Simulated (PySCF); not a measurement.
C$_{2}$H$_{5}$BS$_{2}$ (SMILES B1SCCS1)

Input file:

```
{"job": {"kind": "sp", "xc": "wB97X", "basis": "ma-def2-SVP", "d3": "d3bj", "grid": 2}, "charge": 0, "multiplicity": 1}
B      1.794809     0.093466    -0.097138
S      0.846610    -1.084882    -1.052177
C     -0.738564    -0.759951    -0.190686
C     -0.790022     0.682874     0.260756
S      0.833884     1.174495     0.954515
H      2.992129     0.155002    -0.156882
H     -0.794032    -1.448220     0.666933
H     -1.563061    -0.995601    -0.879528
H     -1.004183     1.356989    -0.583092
H     -1.558846     0.836314     1.032248
```

Launched as:

```sh
OMP_NUM_THREADS=1 python redox_run.py task.json out
```

Geometry: PBE0-D3(BJ)/ma-def2-SVP.

The calculation used PySCF, DFT single point, gas phase, functional wB97X.

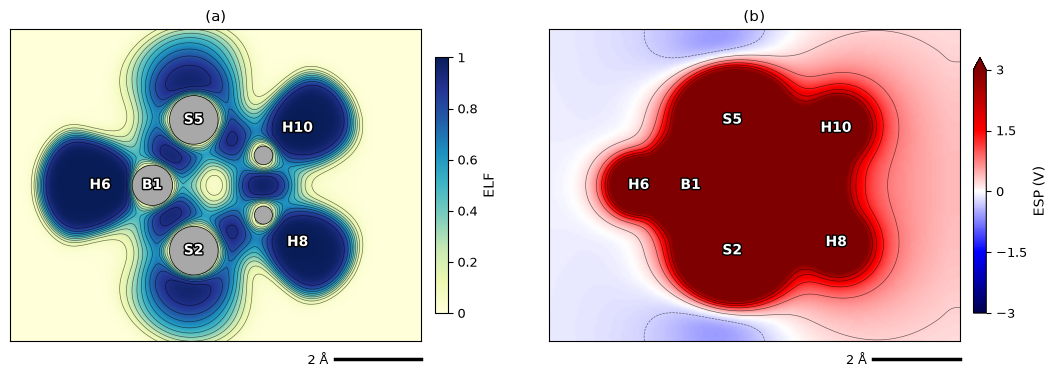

Figure 1. (a) ELF; (b) molecular electrostatic potential on the plane of atoms S5, B1 and H6. Grey discs cover the atomic cores in the ELF map.

### What does the map show?

The section cuts through B, S and H sites. B–S (1.79 Å): the ELF peaks at about 0.95 between the atoms (localised, covalent bonding). B–H (1.20 Å): the ELF climbs to about 1 towards the hydrogen, as it does in any bond to H; a covalent bond by its length. The ELF also peaks beside S2 and S5, away from the bonds: lone-pair regions. In this plane, outside the dense part of the molecule, the potential is most negative (−0.6 V) near S2 and S5.

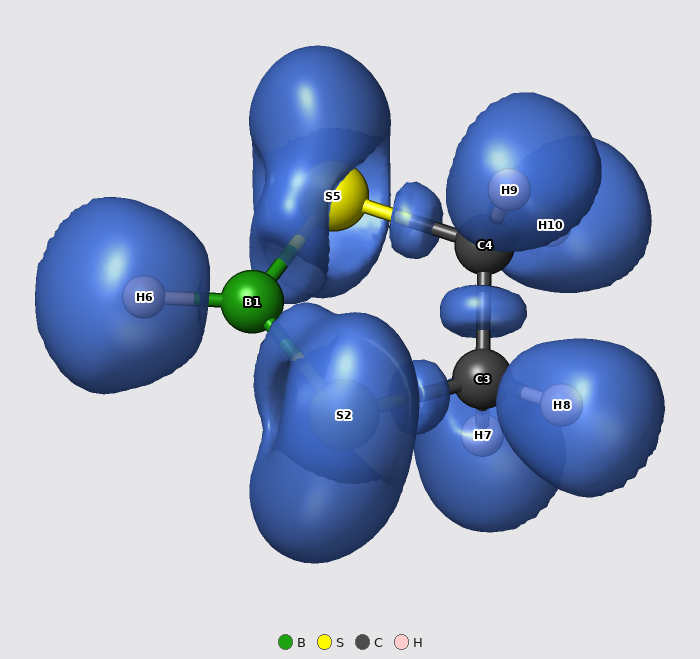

Figure 2. Isosurface of the ELF at 0.8 (blue), seen at a tilt. Only the valence region is drawn (cores and ρ < 0.01 e/Å³ removed).

### Describe the localisation domains.

The ELF exceeds this value in one region between bonded C–C atoms (shared pairs), two regions between bonded C–S atoms (shared pairs), five regions around hydrogen nuclei and two regions on S in which the atom's valence shell and bonds are merged. Along the contacts the grid gives the following. C–C (1.51 Å): the ELF peaks at about 0.95 between the atoms, as expected for a shared electron pair.

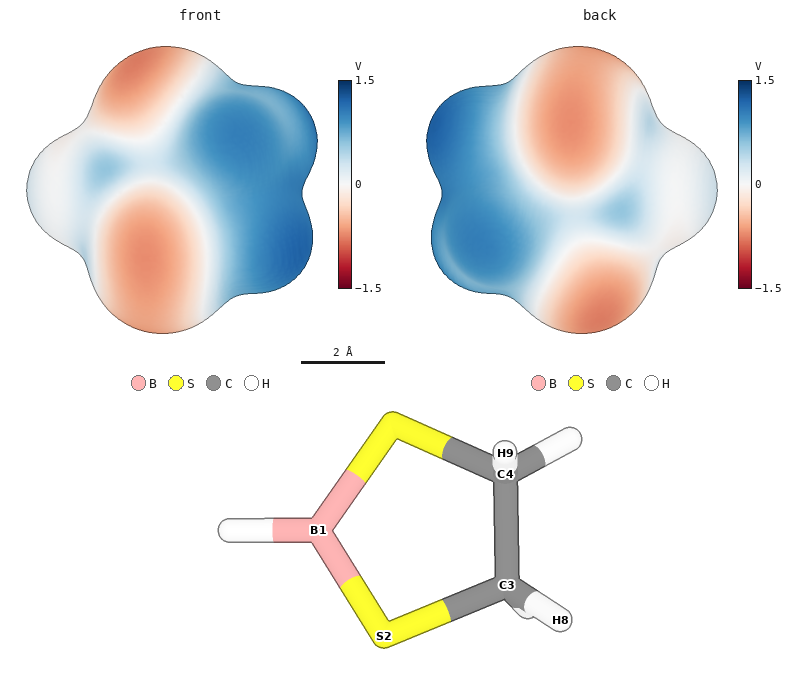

Figure 3. The electrostatic potential painted on the density surface at 0.002 e/bohr³, seen from the front and from behind; red is negative and blue positive. The bare structure is drawn below in the same view.

### Describe the electrostatic potential map.

The most negative region (about −0.7 V) lies over S2 and S5, the most positive (about +1.2 V) over H8 and H10.

### What dipole moment does the calculation give?

Its dipole moment is 2.24 D.

Run time: the PySCF run behind this (10 atoms in its input) took 6.1 s of wall time on one thread of Arm Neoverse V2, with a peak memory of 0.62 GiB. The host was shared, so the time is rough.
